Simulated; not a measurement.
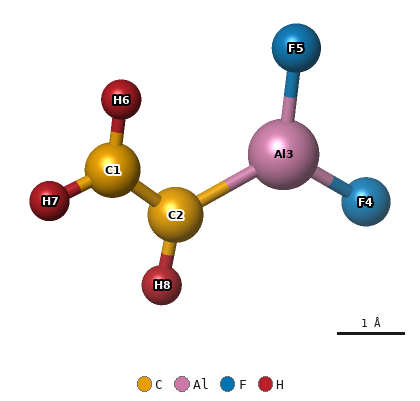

Figure 1. The structure as given in the input (ball-and-stick view, seen at a tilt; atoms are numbered from 1 in the order of the input). Sticks mark near contacts. Bond lengths as drawn: Al–C 1.92 Å, Al–F 1.66 Å, C–C 1.35 Å and C–H 1.10 Å.

**Single-point calculation, with input and output: C₂H₃AlF₂**

C₂H₃AlF₂, computed with CCSD(T)/def2-SVP, RHF.

The geometry was optimised with r2SCAN/def2-SVP.

## The input
```yaml
crystal:
  periodic: [false, false, false]
  atoms:
    - {symbol: C, position_ang: [0.446154, 0.005788, 1.318630]}
    - {symbol: C, position_ang: [-0.239292, -0.587738, 0.322297]}
    - {symbol: Al, position_ang: [-0.287303, 0.240418, -1.407854]}
    - {symbol: F, position_ang: [-1.092110, -0.383750, -2.714972]}
    - {symbol: F, position_ang: [0.522601, 1.671707, -1.625869]}
    - {symbol: H, position_ang: [0.981116, 0.953256, 1.171585]}
    - {symbol: H, position_ang: [0.508478, -0.421800, 2.328798]}
    - {symbol: H, position_ang: [-0.747543, -1.534982, 0.551885]}
basis:
  gaussian:
    orbitals: def2-SVP
total_charge: 0
scf:
  omitted_lower_state_checks: [cluster_reference, increment]
correlation:
  method: ccsd_t
  frozen_orbitals: {Al: 5, C: 1, F: 1, H: 0}
```

Command:
```bash
dft run job.yaml --threads 1 --pin off --max-ram 3480MiB --events-out events.jsonl --progress --plain --runs-dir runs
```

## Output
```
Functional definition: HF
  name "HF"
  exchange = exact_x
  correlation = 0
these checks for a lower state are left out or cut short: cluster_reference, increment
862 factors; integrals over basis functions are off by at most 1.2e-3 eV
mean field evaluation 1: about -14095.2201 eV, gradient 4.1e1 eV
mean field evaluation 2: about -14095.2781 eV, gradient 4.2e1 eV
mean field evaluation 4: about -14098.7262 eV, gradient 2.7e0 eV
mean field evaluation 8: about -14098.7630 eV, gradient 1.8e-1 eV
mean field -14098.76325691 eV, -518.1199932066 hartree, gradient 1.8e-6 eV, S^2 0.000000; 0 other end points of the search recorded, 0 dependent functions left out; unrestricted orbitals would lower it
9 core orbitals not correlated: weight in the atoms' cores, before any rotation towards them, 1.000 or more for the frozen orbitals, at most 0.000 for the correlated occupied ones
reference -14098.76325691 eV, -518.1199932066 hartree; 14, 14 occupied and 66, 66 virtual orbitals, 862 factors
second order -18.85970321 eV of doubles, -0.00000000 eV of singles
cycle   1  -19.08605295 eV  change   -2.3e-1 eV  update   1.0e-1
cycle   2  -19.51493097 eV  change   -4.3e-1 eV  update   3.2e-2
cycle   3  -19.64909605 eV  change   -1.3e-1 eV  update   1.8e-2
cycle   4  -19.64731875 eV  change    1.8e-3 eV  update   4.4e-3
cycle   5  -19.64464657 eV  change    2.7e-3 eV  update   1.8e-3
cycle   6  -19.64507960 eV  change   -4.3e-4 eV  update   5.2e-4
cycle   7  -19.64511588 eV  change   -3.6e-5 eV  update   1.9e-4
cycle   8  -19.64506771 eV  change    4.8e-5 eV  update   5.6e-5
cycle   9  -19.64507396 eV  change   -6.3e-6 eV  update   2.3e-5
perturbative correction -0.46193240 eV, -0.0169757027 hartree
Total energy: -14118.87026328 eV, -518.8589120615 hartree
Checks for a lower state left out: cluster_reference, increment
```

## Results in brief

| quantity | value |
| --- | --- |
| outcome | converged |
| total energy | −518.858912 hartree |
| SCF energy | −518.119993 hartree |
| MP2 energy | −518.813075 hartree |
| CCSD energy | −518.841936 hartree |
| correlation energy | −0.738919 hartree |
| (T) correction | −0.016976 hartree |
| basis functions | 89 |
| T1 diagnostic | 0.014 |
| SCF solution under orbital rotations | stable within restricted orbitals |
| hardware | 1 thread of Arm Neoverse V1, 24 GiB of memory available, shared host |
| wall time | 9.6 s |
| peak memory | 0.3 GiB |
